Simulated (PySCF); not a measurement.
## Run report: C9H7 (charge −1), NMR shielding calculation

- system: C9H7, charge −1
- method: GIAO PBE0/pcSseg-1 NMR shielding, non-relativistic, gas phase (PySCF 2.14.0)

The geometry comes from this level: GFN2-xTB. Figures and captions count atoms from 1; the log counts them from 0 in places.

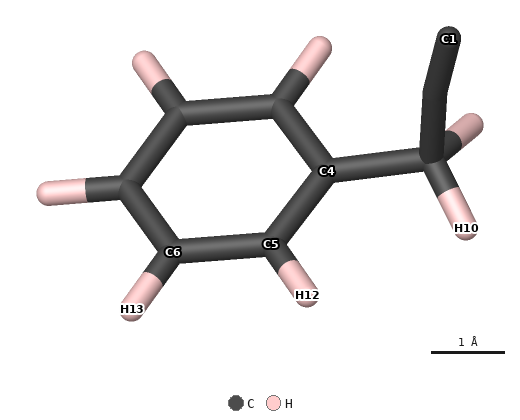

Fig. 1: The structure as given in the input (stick view, seen at a tilt; atoms are numbered from 1 in the order of the input). Bond lengths as drawn: C–C 1.22 to 1.51 Å and C–H 1.08 to 1.10 Å.

The input:
```
{"job": {"kind": "nmr", "xc": "PBE0", "basis": "pcSseg-1"}, "charge": -1, "multiplicity": 1}
C      3.268208    -0.191258     1.750248
C      2.589058    -0.240835     0.737960
C      1.902542    -0.337779    -0.601300
C      0.467644    -0.111670    -0.354221
C     -0.389689    -1.169295    -0.012102
C     -1.708456    -0.946521     0.313201
C     -2.230248     0.342275     0.310406
C     -1.393663     1.404275    -0.014768
C     -0.074212     1.183165    -0.338127
H      2.084474    -1.333629    -1.034718
H      2.318239     0.420763    -1.282949
H      0.003642    -2.179026    -0.004444
H     -2.352070    -1.783021     0.565848
H     -3.269976     0.516209     0.559642
H     -1.790411     2.414368    -0.021375
H      0.567319     2.020925    -0.584714
```

The first line tells a small driver script what to run in PySCF; the rest is the geometry in Å.

Command:
```bash
OMP_NUM_THREADS=1 python <driver script> task.json out
```

Log:
```
coarse grid: 14120 points
cycle   1  E = -346.4180416441  dE =  1.494e+00  |g| = 6.292e-01  |ddm| = 4.008e+00
cycle   2  E = -345.9635787985  dE =  4.545e-01  |g| = 1.235e+00  |ddm| = 5.241e+00
cycle   3  E = -346.5135808210  dE = -5.500e-01  |g| = 3.642e-01  |ddm| = 4.448e+00
cycle   4  E = -346.5509673264  dE = -3.739e-02  |g| = 1.043e-01  |ddm| = 5.528e-01
cycle   5  E = -346.5519108056  dE = -9.435e-04  |g| = 8.197e-02  |ddm| = 1.888e-01
cycle   6  E = -346.5536313664  dE = -1.721e-03  |g| = 1.695e-02  |ddm| = 8.957e-02
cycle   7  E = -346.5536941776  dE = -6.281e-05  |g| = 7.868e-03  |ddm| = 2.595e-02
cycle   8  E = -346.5537108753  dE = -1.670e-05  |g| = 1.307e-03  |ddm| = 1.026e-02
cycle   9  E = -346.5537113725  dE = -4.971e-07  |g| = 3.489e-04  |ddm| = 2.371e-03
final grid: 138480 points
cycle  10  E = -346.6097916843  dE = -3.634e-05  |g| = 7.287e-03  |ddm| = 5.094e-02
cycle  11  E = -346.6097909057  dE =  7.787e-07  |g| = 7.619e-03  |ddm| = 2.125e-02
cycle  12  E = -346.6098061637  dE = -1.526e-05  |g| = 1.206e-03  |ddm| = 9.144e-03
cycle  13  E = -346.6098065060  dE = -3.423e-07  |g| = 4.327e-04  |ddm| = 2.292e-03
cycle  14  E = -346.6098065509  dE = -4.486e-08  |g| = 1.021e-04  |ddm| = 4.959e-04
cycle  15  E = -346.6098065535  dE = -2.686e-09  |g| = 2.925e-05  |ddm| = 2.178e-04
cycle  16  E = -346.6098065538  dE = -2.042e-10  |g| = 1.400e-05  |ddm| = 4.982e-05
```

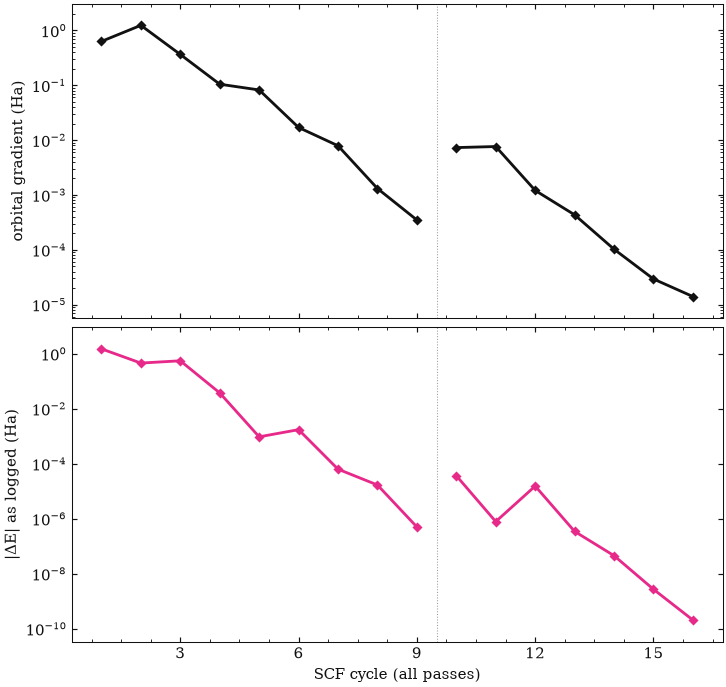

Fig. 2: Convergence of the self-consistent field: orbital gradient and size of the energy change against the SCF cycle. The dotted line marks the change from a coarse to the final integration grid. The first 9 cycles use a coarse grid, the final grid takes over at cycle 10, and the field converges after 16 cycles in all.

```
converged SCF energy = -346.6098065538

GIAO shielding tensors (ppm)
atom      isotropic    diamagn.    paramagn.     s11        s22        s33       span
  0 C       -9.650     287.331    -296.982   -116.801   -106.128    193.978    310.779
  1 C       86.977     259.373    -172.396     -9.083      2.162    267.852    276.935
  2 C      150.312     240.933     -90.620    135.425    144.827    170.685     35.260
  3 C       28.795     258.803    -230.008    -70.424    -18.362    175.171    245.596
  4 C       53.104     250.861    -197.757    -48.681     45.823    162.170    210.852
  5 C       55.961     253.973    -198.012    -54.076     50.037    171.921    225.997
  6 C       63.579     254.058    -190.479    -42.640     59.577    173.801    216.441
  7 C       55.968     253.975    -198.007    -54.075     50.051    171.926    226.001
  8 C       53.050     250.865    -197.815    -48.808     45.716    162.242    211.050
  9 H       27.684      28.181      -0.497     24.562     26.614     31.876      7.314
 10 H       27.687      28.167      -0.480     24.569     26.608     31.885      7.315
 11 H       24.417      33.011      -8.593     21.156     23.526     28.569      7.413
 12 H       24.602      31.150      -6.548     21.536     25.034     27.238      5.702
 13 H       24.984      31.008      -6.024     22.050     25.712     27.191      5.141
 14 H       24.603      31.150      -6.548     21.537     25.032     27.239      5.702
 15 H       24.412      33.004      -8.592     21.151     23.513     28.571      7.419
```

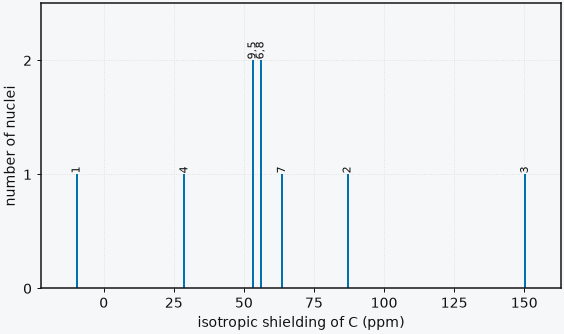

Fig. 3: Isotropic shieldings of the carbon nuclei in this fixed geometry, labelled by atom number; shielding grows to the right, so chemical shift grows to the left. The least shielded is C1 (−9.7 ppm), the most shielded C3 (150.3 ppm).

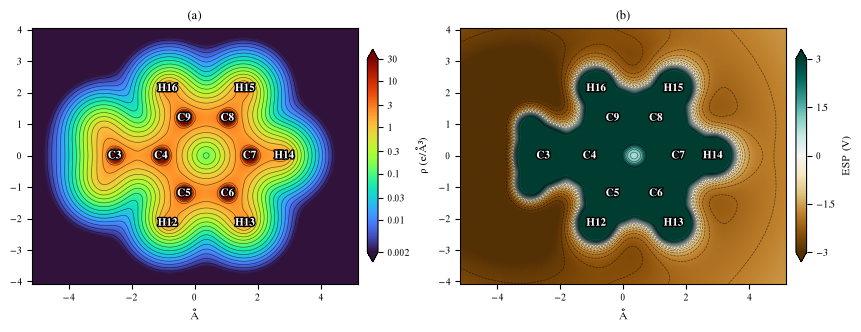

Fig. 4: (a) electron density; (b) molecular electrostatic potential on the plane of atoms C5, C6 and H13. C–H (1.08 Å): ρ at the midpoint is about 2 e/Å³.

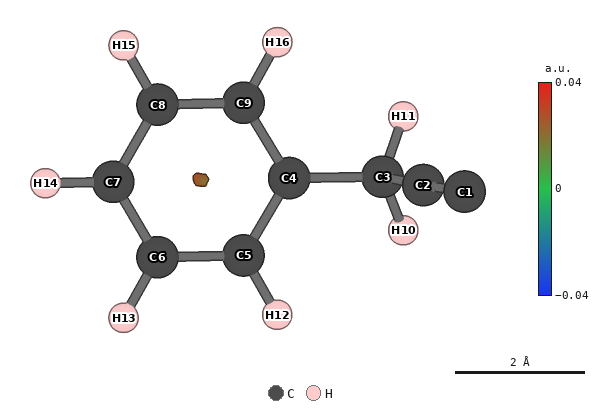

Fig. 5: Non-covalent interaction (NCI) plot: the surface where the reduced density gradient is 0.4, for densities under 0.05 a.u., coloured by sign(λ₂)ρ; seen face on.

Summary:

| quantity | value |
| --- | --- |
| outcome | converged |
| total energy | −346.609807 hartree |
| HOMO | −0.62 eV |
| LUMO | 3.24 eV |
| isotropic shielding, C | −9.7 to 150.3 ppm |
| isotropic shielding, H | 24.4 to 27.7 ppm |
| hardware | 1 CPU thread, shared host |
| wall time | 38 s |
| peak memory | 0.84 GiB |

Hardware used: one thread of Intel Xeon Platinum 8488C. The machine was shared with other jobs.
